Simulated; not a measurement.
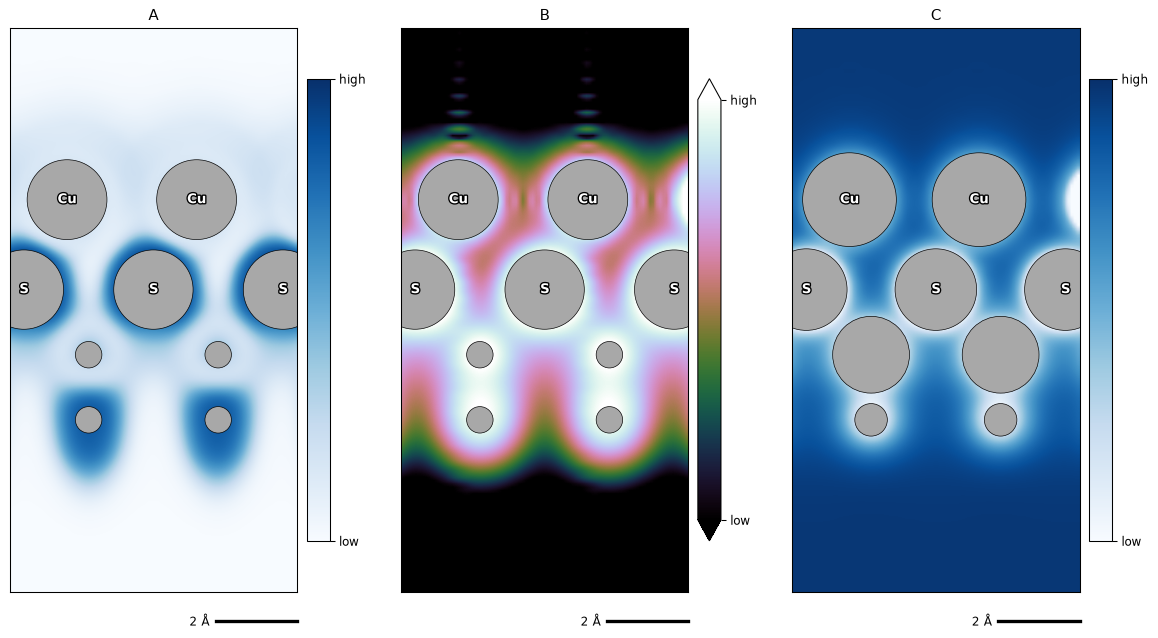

CuWS2 (slab): 3 fields on the (100) plane of the calculation cell, a cut from vacuum to vacuum, with unlabelled colour scales. Grey discs cover the atomic cores.

Not relaxed (largest force 0.6 eV/Å); PAW files of the earlier set (soft_1); the program warned that a starting moment wasn't kept; spin-polarised, but the moments vanished.

Level of theory: DFT PBE+D3(BJ), scalar-relativistic, plane waves, PAW.

Input file:

```
crystal:
  lattice:
    - [3.1686763787, 0.0, 0.0]
    - [-1.5843381894, 2.7441542403, 0.0]
    - [0.0, 0.0, 20.2857336998]
  atoms:
    - { symbol: W, position: [0.0, 0.0, 0.27570444] }
    - { symbol: S, position: [0.3333333333, 0.6666666667, 0.3542259701] }
    - { symbol: S, position: [0.6666666667, 0.3333333333, 0.1971829099] }
    - { symbol: Cu, position: [0.3333333333, 1.0, 0.4626765706], spin: 1.0 }
basis:
  ecutwfc: 420
kpoints:
  mp_grid: { grid: [9, 9, 1] }
hamiltonian:
  xc: pbe
  pseudopotentials: { kind: paw, paw: { folder: soft_1 } }
  dispersion: d3bj
scf:
  occupations: { method: gaussian, width: 0.1 }
output:
  forces: true
  eigenvalues: true
  populations: true
  write_density: true
  write_potential: true
  elf: true
  volumetric_format: npy
magnetization:
  spin_polarized: true
efield:
  axis: 3
  dipole_correction: true
  ramp_width: 0.04
```

Command:

```sh
dft run input.yaml --threads 1 --pin off --max-ram 3072MiB --backend cpu --events-out ev --progress --plain --runs-dir out
```

Which field does each panel show? The fields are: electron localisation function, electrostatic potential energy of an electron and valence pseudo-density.

Panel A: electron localisation function. Panel B: valence pseudo-density. Panel C: electrostatic potential energy of an electron (low next to the atoms, rising into the space between them). From the grid: Cu–S (2.44 Å): ρ at the midpoint is about 0.4 e/Å³; the ELF peaks at about 0.90 in the valence shell of S, 0.8 Å from its nucleus, and is about 0.40 at the midpoint.

Timing: the PBE+D3(BJ) single point behind this (4 atoms in its input) needed 67 s of wall time on one thread of Arm Neoverse V2, with a peak memory of 0.59 GiB. The host was shared, and the program was a development build.
